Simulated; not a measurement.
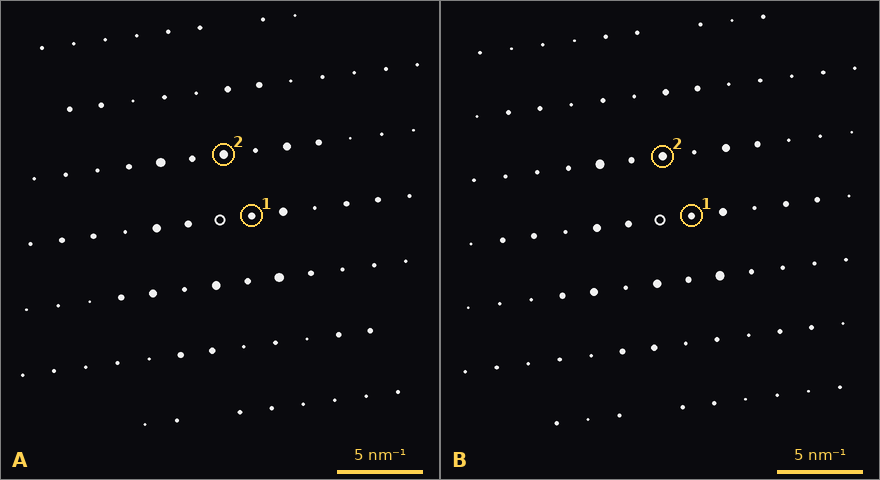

Kinematic electron diffraction patterns (120 kV, B = 0.5 Å², same scale) along [111] of the run's own cell, for the start and the end of one relaxation of NbW2S4 with the program, DFT, PAW plane waves, pbe. k mesh 6×3×6. The start is a generated model structure, and the relaxation ends in the nearest stationary point of its symmetry, not necessarily the ground state. Spot 1 is 0 -1 1 and spot 2 is 1 -1 0 in both.

Start structure:

```
S Nb W
1.0
     0.00000    3.31156    0.00000
     6.08791    0.00000    0.00000
    -2.74081    1.65578   -5.96355
S Nb W
4 1 2
Direct
  0.36750 0.97260 0.26500
  0.63250 0.02740 0.73500
  0.89380 0.44930 0.21240
  0.10620 0.55070 0.78760
  0.00000 0.00000 0.00000
  0.25610 0.69040 0.48780
  0.74390 0.30960 0.51220
```

Q: Which pattern belongs to the start structure, and which to the relaxed one?

A: B is the start: its cell gives d(1) = 5.309 Å, d(2) = 2.639 Å and an angle of 80.1°. A is the relaxed structure, with d(1) = 5.288 Å (-0.4 %), d(2) = 2.569 Å (-2.7 %) and 79.3°.

Q: Name reflections whose intensity changes strongly on relaxation.

A: 2 3 -5 goes from 4.7 to 8.7 % of the strongest spot.

Q: Summarise the relaxation behind the change.

A: The volume changed by -2.7 % to 16.71 Å³ an atom; with the mean shift removed, the atoms moved by up to 0.13 Å relative to the cell; the space group stayed C2/m (No. 12); the free energy fell by 63 meV an atom. Relaxed cell: a = 3.152 Å, b = 6.029 Å, c = 6.886 Å, α = 112.71°, β = 76.77°, γ = 90.00°.

The run behind this (7 atoms in its input) took 73 s of wall time on 2 threads (processor not recorded). Command: `dft run input.yaml --threads 2 --pin off --max-ram 2560MiB --backend cpu --events-out ev --progress --plain --runs-dir out`. The program was a development build.
